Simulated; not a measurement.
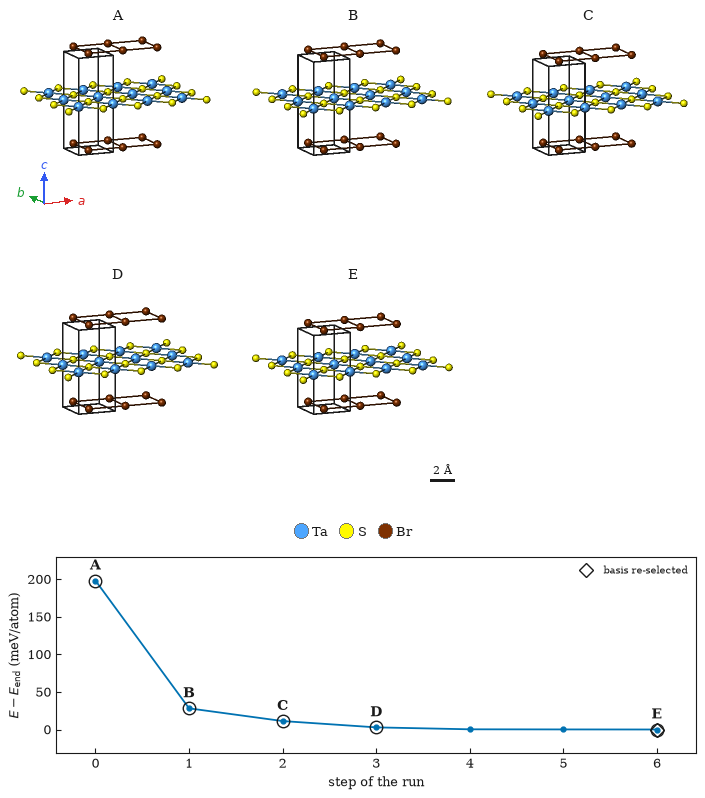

Frames of a relaxation of solid TaSBr (a generated structure, set up in P4/mmm) (coarse preliminary run), marked on the history of the run. The picture is a ball-and-stick view of the cell of the calculation, repeated 3 × 2 × 1 with one cell outlined, seen slightly off an axis.

Theory: DFT PBE, scalar-relativistic, plane waves, PAW.

Input
```yaml
crystal:
  lattice:
    - [3.2180952, 0.0, 0.0]
    - [0.0, 3.2180952, 0.0]
    - [0.0, 0.0, 8.4733181]
  atoms:
    - { symbol: Ta, position: [0.0, 0.0, 0.5], spin: 1.0 }
    - { symbol: S, position: [0.5, 0.5, 0.5] }
    - { symbol: Br, position: [0.5, 0.5, 0.0] }
basis:
  ecutwfc: 420
kpoints:
  mp_grid: { grid: [6, 6, 2] }
hamiltonian:
  xc: pbe
scf:
  occupations: { method: gaussian, width: 0.1 }
  lower_state_search: "off"
output:
  forces: true
  stress: true
  eigenvalues: true
  populations: true
magnetization:
  spin_polarized: true
relax:
  adjacent_minimum: "off"
  f_tol: 0.04
  max_steps: 70
  cell: { stress_tol: 0.4 }
```

Run as
```bash
dft run input.yaml --threads 1 --pin off --max-ram 2048MiB --backend cpu --events-out ev --progress --plain --runs-dir out
```

Question: Describe the path.

Answer: Over 5 accepted moves (6 points after the start) the energy falls by 198 meV per atom. All forces vanish by symmetry, so only the cell relaxes. The pressure goes from 10.83 to 0.09 GPa. The SCF was repeated once at an unchanged geometry on a basis and grid sized afresh for the cell, which shifted the energy by 0.1 meV per atom at most. No atom moves by more than 0.005 Å relative to the cell. Cell: a = b 3.218 → 3.401 Å (+5.7 %), c 8.473 → 6.879 Å (−18.8 %). Volume −9.3 %. Near-neighbour distances that change, for instance: Br3–Br3 3.218 → 3.401 Å, Ta1–Ta1 3.218 → 3.401 Å, Ta1–S2 2.276 → 2.405 Å. The space group stays P4/mmm (No. 123). Energy changes below include the shifts from bases selected anew. From step 0 to 1: volume +5.6 %, energy −170 meV per atom. From step 1 to 2: volume −3.3 %, energy −16.9 meV per atom. From step 2 to 3: volume −4.9 %, energy −8.4 meV per atom. From step 3 to 6: volume −6.6 %, energy −2.8 meV per atom.

```json
{"step": "0", "E − E(0), meV/atom": "0.00", "pressure, GPa": "10.83", "volume, Å³/atom": "29.250", "note": ""}
{"step": "1", "E − E(0), meV/atom": "-169.94", "pressure, GPa": "0.58", "volume, Å³/atom": "30.893", "note": ""}
{"step": "2", "E − E(0), meV/atom": "-186.85", "pressure, GPa": "-0.58", "volume, Å³/atom": "29.872", "note": ""}
{"step": "3", "E − E(0), meV/atom": "-195.24", "pressure, GPa": "-0.64", "volume, Å³/atom": "28.395", "note": ""}
{"step": "4", "E − E(0), meV/atom": "-197.82", "pressure, GPa": "-0.28", "volume, Å³/atom": "27.383", "note": ""}
{"step": "5", "E − E(0), meV/atom": "-197.99", "pressure, GPa": "0.10", "volume, Å³/atom": "26.518", "note": ""}
{"step": "6", "E − E(0), meV/atom": "-198.08", "pressure, GPa": "0.09", "volume, Å³/atom": "26.518", "note": "same geometry, new basis"}
```

Limits of the set-up: the k-point mesh may be coarse for a cell with partly filled bands.

The PBE cell relaxation behind this (3 atoms in its input) took 16 s (wall time) on one thread of AMD EPYC 9R14 (Zen 4), with a peak memory of 0.44 GiB. The host was shared, so the time is rough. The program was a development build.
